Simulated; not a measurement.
Input file:

```
crystal:
  periodic: [false, false, false]
  atoms:
    - {symbol: B, position_ang: [-0.455792, 0.149073, 1.329708]}
    - {symbol: N, position_ang: [0.516595, 0.127237, 0.113653]}
    - {symbol: C, position_ang: [-0.015615, -0.065090, -1.232654]}
    - {symbol: O, position_ang: [-0.103050, -0.909495, 1.995675]}
    - {symbol: H, position_ang: [0.671214, -0.835217, 0.915895]}
    - {symbol: F, position_ang: [-1.384224, 1.084593, 1.480906]}
    - {symbol: H, position_ang: [1.246989, 0.829919, 0.134427]}
    - {symbol: H, position_ang: [0.785191, -0.312108, -1.930792]}
    - {symbol: H, position_ang: [-0.537779, 0.826140, -1.589282]}
    - {symbol: H, position_ang: [-0.723528, -0.895152, -1.217536]}
basis:
  gaussian: {orbitals: def2-TZVPP}
hamiltonian: {xc: pbe0, dispersion: d4}
output: {orbitals: {seedname: orbitals}}
```

Launched as:

```sh
dft run in.yaml --threads 4 --pin off --events-out ev --progress --plain --max-ram 9574MiB
```

A transition-state structure; geometry: PBE0-D4/def2-TZVP.

These are results of RKS PBE0-D4/def2-TZVPP, not measurements.

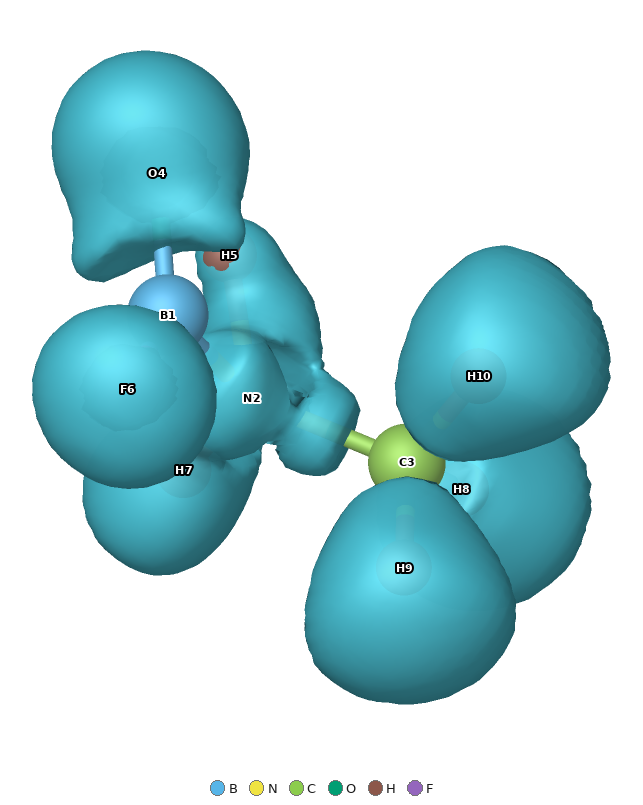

CH₅BFNO. Isosurface of the electron localisation function at 0.75 (cyan), seen at an oblique angle. Core shells and regions of very low density are left out.

**Where are the electrons localised?**

The ELF exceeds this value in three regions around hydrogen nuclei, one region on F in which the atom's valence shell and bonds are merged, one region on O in which the atom's valence shell and bonds are merged and one joined region spread over several atoms (H, N), in which their bonds and any lone pairs are merged. Profiles from the grid: B–O (1.30 Å): the ELF peaks at about 0.85 between the atoms, as expected for a short, strongly polar bond. B–F (1.33 Å): the ELF peaks at about 0.85 between the atoms: a polar covalent bond.

The PBE0-D4/def2-TZVPP run behind this (10 atoms in its input) needed 3.2 s on 4 threads of Arm Neoverse N1. The host was shared with other jobs. The program was a development build.
